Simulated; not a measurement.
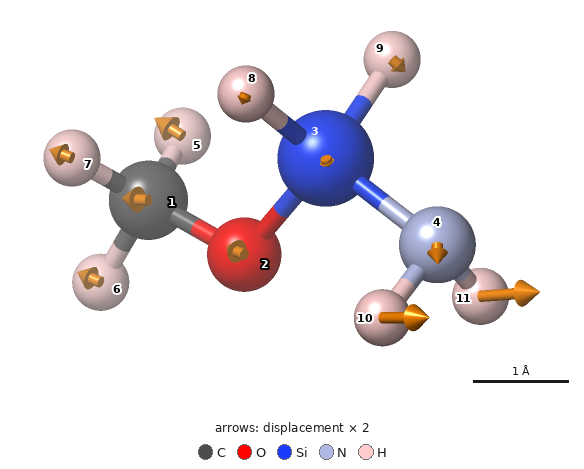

This is a relaxation of CH7NOSi (coarse preliminary run). The starting structure is drawn; orange arrows show the displacements, 2 times their true length. The two geometries are superimposed by the best rigid fit.

Style: ball-and-stick. Shown from a free direction.

The start comes from a force field.

Method: RKS PBE-D4/def2-SVP.

Input file:
```yaml
crystal:
  periodic: [false, false, false]
  atoms:
    - {symbol: C, position_ang: [-0.615400, 1.555700, 0.440700]}
    - {symbol: O, position_ang: [-0.585600, 0.365600, -0.269600]}
    - {symbol: Si, position_ang: [0.601200, -0.678600, 0.119600]}
    - {symbol: N, position_ang: [0.458600, -1.981700, -0.905600]}
    - {symbol: H, position_ang: [0.237200, 2.200600, 0.254600]}
    - {symbol: H, position_ang: [-1.519000, 2.174400, 0.032800]}
    - {symbol: H, position_ang: [-0.805200, 1.443700, 1.504200]}
    - {symbol: H, position_ang: [0.520700, -1.118100, 1.521700]}
    - {symbol: H, position_ang: [1.953600, -0.064500, -0.118200]}
    - {symbol: H, position_ang: [-0.562800, -2.320300, -0.727800]}
    - {symbol: H, position_ang: [0.382200, -1.633900, -1.831900]}
basis:
  gaussian: {orbitals: def2-SVP}
hamiltonian: {xc: pbe, dispersion: d4}
relax: {f_tol: 0.03, max_steps: 200}
```

Atoms of which element are displaced furthest, and by how much?

Hydrogen: up to 0.38 Å, against 0.19 Å for carbon.

What did the optimiser do to the structure, and how much energy did it gain?

After 4 accepted moves (5 points after the start) the energy has fallen by 13.7 kcal/mol. The largest force component goes from 3 to 0.029 eV/Å. The line search rejected the trial step at point 3 of the run, counted from 0. H11 moves most after the best rigid fit: 0.38 Å. Largest moves by element: H 0.38 Å, C 0.19 Å, O 0.16 Å, N 0.12 Å, Si 0.06 Å. Near-neighbour distances that change, for instance: N4–H10 1.091 → 1.024 Å, Si3–N4 1.664 → 1.727 Å, O2–Si3 1.628 → 1.688 Å, C1–H6 1.169 → 1.110 Å. Among the angles between lasting bonds that change: Si3–N4–H10 102.9° → 118.7°, Si3–N4–H11 107.9° → 118.6°, H10–N4–H11 100.9° → 109.9°.

Cost: the run behind this (11 atoms in its input) took 11 s on 2 threads (processor not recorded). The program was a development build.
